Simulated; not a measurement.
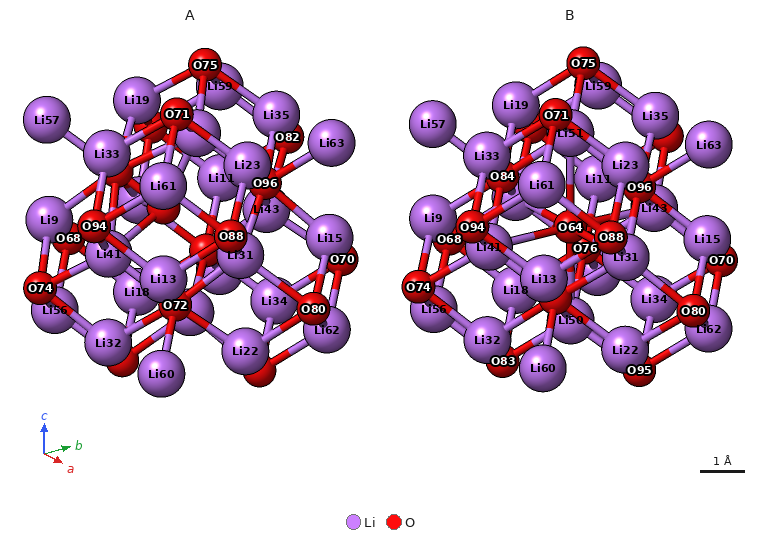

Two geometries of a defect cell of composition Li63O33 (cell charge +2), drawn at one scale. One is the start of a relaxation, the other its converged end. A ball-and-stick model of the atoms within 4.2 Å of the atom that moves most (axes of the cell of the calculation (origin shifted)), seen from a free direction.

Theory: DFT, PBEsol, PAW, plane waves. Set-up: plane-wave cutoff 420 eV; k-point mesh 1 × 1 × 1; mesh shifted by (0.25, 0.25, 0.25); collinear spin; atoms relaxed in a fixed cell; force threshold 0.03 eV/Å; at most 80 steps.

### Which of the two is the end point?

Structure A is the relaxed one. Over 9 geometry steps the energy falls by 2.281 eV per cell of the calculation. The largest force component goes from 1.4 to 0.0063 eV/Å. An O atom moves most: 0.76 Å along [−1 −1 1]. By element the largest moves are O 0.76 Å, Li 0.21 Å. The cell doesn't change. Some distances before and after: O–O 1.954 → 1.374 Å, Li–O 2.291 → 2.629 Å, Li–O 1.911 → 2.218 Å, Li–O 2.339 → 2.625 Å. Bond angles that change, for instance: Li–O–Li 89.7° → 115.9°, Li–O–Li 90.1° → 115.1°, Li–O–Li 90.8° → 115.2°.

Limits of the set-up: the cell is charged, on a uniform background, and energies carry no finite-size correction.

The PBEsol relaxation behind this (96 atoms in its input) took 16 s (wall time) on one NVIDIA GB300 GPU, with 8 threads of Arm Neoverse V2. Launch command: `dft run in.yaml --threads 8 --pin off --max-ram 118750MiB --runs-dir r --events-out ev --progress --plain --backend cuda --devices 0,`. The host was shared with other jobs. The program was a development build.
